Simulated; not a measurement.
C$_{2}$H$_{6}$AlNO

```xyz
11

O    -1.6738    0.5153    0.8785
C    -0.5084    0.6973    0.0737
C     0.6949   -0.0115    0.7404
N     1.1511   -0.9556   -0.2916
Al   -0.1180   -0.5430   -1.4403
H    -2.4234    0.8732    0.3992
H    -0.2976    1.7664   -0.0474
H     1.4803    0.7004    1.0248
H     0.3397   -0.5111    1.6492
H     1.9593   -1.5177   -0.0904
H    -0.5387   -1.0706   -2.8757
```

Geometry: PBE0-D4/def2-TZVP.

Method: RKS PBE0-D4/def2-TZVPP.

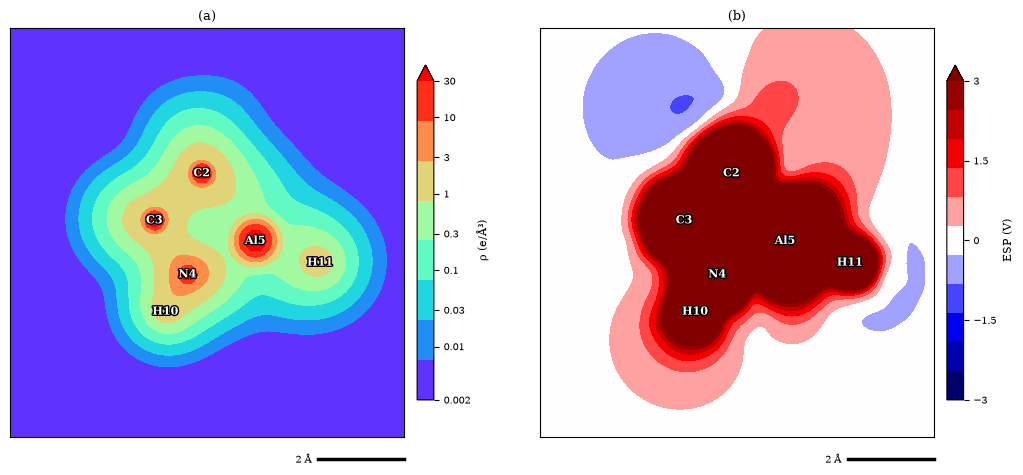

Figure 1. (a) total electron density; (b) molecular electrostatic potential on the plane of atoms C2, Al5 and C3.

### Read the bonding off the picture.

The plane passes through C, N, Al and H nuclei.
C–N (1.47 Å): the density is about 1.8 e/Å³ at the midpoint.
C–C (1.55 Å): ρ is about 1.6 e/Å³ halfway.
Al–N (1.76 Å): ρ at the midpoint is about 0.85 e/Å³.
C–Al (2.00 Å): ρ is about 0.66 e/Å³ halfway.
N–H (1.00 Å): the density is about 2.9 e/Å³ at the midpoint.
In this plane, outside the dense part of the molecule, the potential is most negative (−0.9 V) near O1, which lies off the plane.

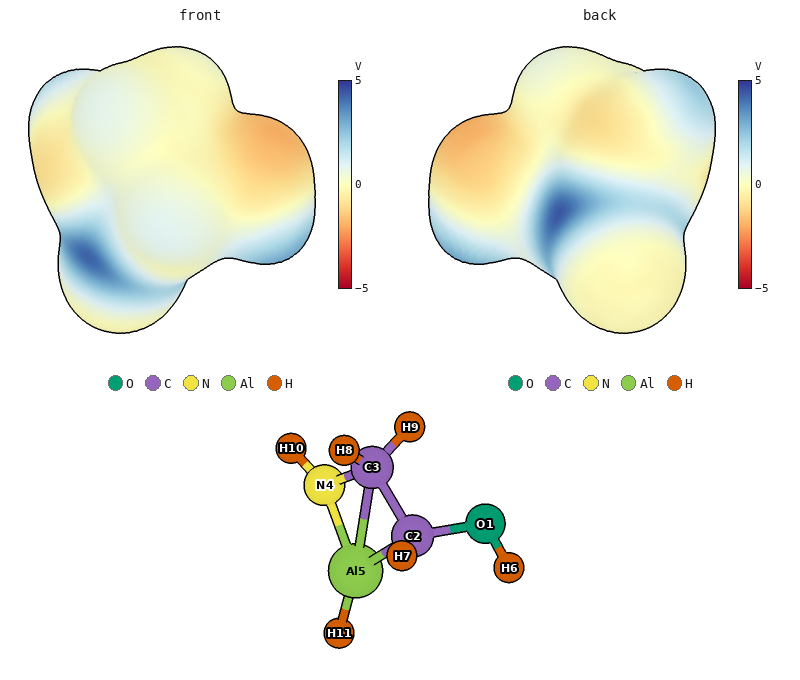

Figure 2. The electrostatic potential painted on the density surface at 0.004 e/bohr³, seen from the front and from behind; red is negative and blue positive. The bare structure is drawn below in the same view.

### Which sites attract a positive test charge, and which a negative one?

A positive charge is drawn to the negative regions and a negative charge to the positive ones. The most negative region (about −1.8 V) lies over O1, the most positive (about +4.2 V) over Al5. O1 is a likely acceptor of a hydrogen bond.

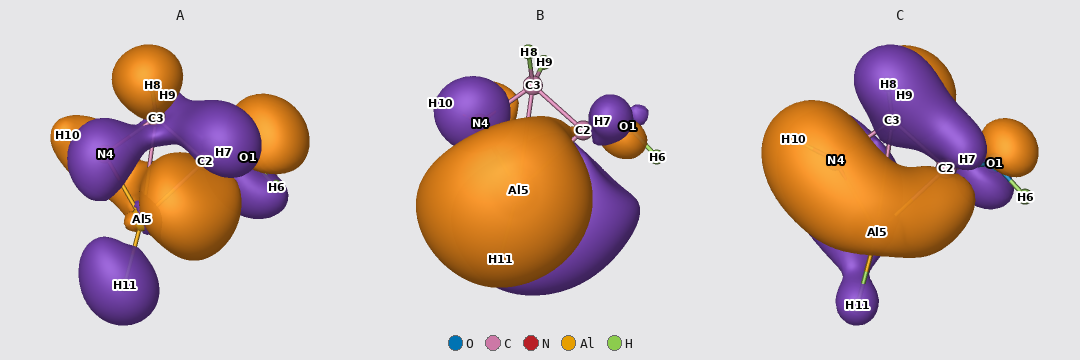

Figure 3. Three frontier orbitals at ±0.06 Å⁻³ᐟ² (orange and purple are the two phases), in no order.

### Which picture is the HOMO−1, the HOMO and the LUMO?

C is the HOMO−1 (−6.72 eV). By Hirshfeld shares it lies mainly on N4 (about 50 %), Al5 (about 15 %), C3 (about 10 %) and H9 (about 5 %). A is the HOMO (−6.31 eV). Its weight (Hirshfeld) is mainly on O1 (about 30 %), C2 (about 25 %), Al5 (about 15 %) and N4 (about 10 %). B is the LUMO (−0.66 eV). By Hirshfeld shares it lies mainly on Al5 (about 70 %), N4 (about 10 %) and H11 (about 5 %).

### What is the HOMO–LUMO gap?

5.65 eV between the orbital energies.

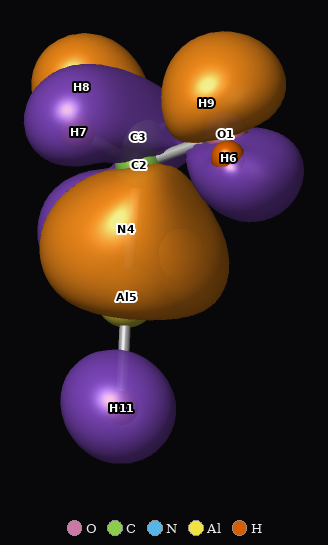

Figure 4. One frontier orbital at ±0.08 Å⁻³ᐟ² (orange and purple are the two phases), seen at an oblique angle.

### Which orbital is it: HOMO or LUMO?

The HOMO, at −6.31 eV. By Hirshfeld shares it lies mainly on O1 (about 30 %), C2 (about 25 %), Al5 (about 15 %) and N4 (about 10 %).

Run time: the PBE0-D4/def2-TZVPP single point behind this (11 atoms in its input) took 1.9 s of wall time on 4 threads of Intel Xeon Platinum 8488C. Launch command: `dft run in.yaml --threads 4 --pin off --events-out ev --progress --plain --max-ram 10444MiB`. The host was shared, so the time is rough. The program was a development build.
